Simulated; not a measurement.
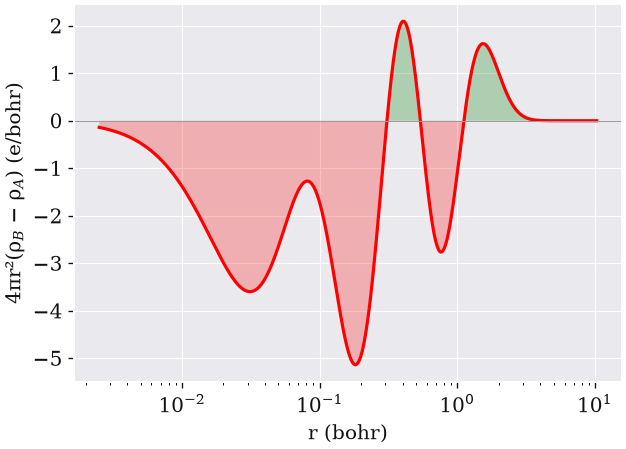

Two nuclei with the same 18 electrons, [Ar], were computed: Ca²⁺; Ti⁴⁺. Method: scalar-relativistic Kohn-Sham, LDA (Slater exchange, Perdew-Wang correlation), spin-unpolarised, spherical densities, finite nucleus; computed with the in-house radial solver.

The plot shows the radial density of run B less that of run A; on the logarithmic r axis, areas aren't charges.

> Assign A and B and describe the change of the density.

A is Ti⁴⁺; B is Ca²⁺. B holds 1.9 electrons more than A where the difference is positive (most at r = 0.40 bohr) and 1.9 electrons fewer where it is negative (most at r = 0.18 bohr), with no net change. The larger nuclear charge draws every shell in.

Run times: of two timed runs behind this, the shorter needed 1.5 s of wall time and the longer 1.8 s, on one thread (processor not recorded).
